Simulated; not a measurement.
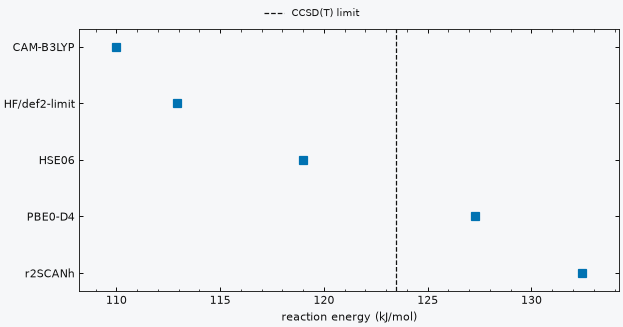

Electronic reaction energy of BSiH₂OClF₂ (OB[Si](F)(F)Cl) → SiClF (F[Si]Cl) [singlet] + BH₂OF (OBF) (SMILES in brackets) at several levels (functionals in def2-TZVPP unless a basis is named), isolated molecules at PBE0-D4 triple-zeta geometries, minima by their frequencies, no zero-point or thermal terms. The line is frozen-core CCSD(T) at the basis limit (MP2 extrapolated from triple and quadruple zeta, plus CCSD(T) less MP2 in a smaller set). No dispersion term is added to CAM-B3LYP, HSE06 and r2SCANh. The limit lies 6.5 kJ/mol from CCSD(T)/def2-TZVPP, so the line itself is uncertain by a part of that.

**Which level comes closest to the line (CCSD(T) limit), and which misses most?**

Closest PBE0-D4 (127.3 kJ/mol), against 123.5 kJ/mol; farthest CAM-B3LYP (110.0 kJ/mol).

**What range do the values span, the line included?**

From 110.0 kJ/mol (CAM-B3LYP) to 132.4 kJ/mol (r2SCANh).

Note: one conformer of each flexible molecule.
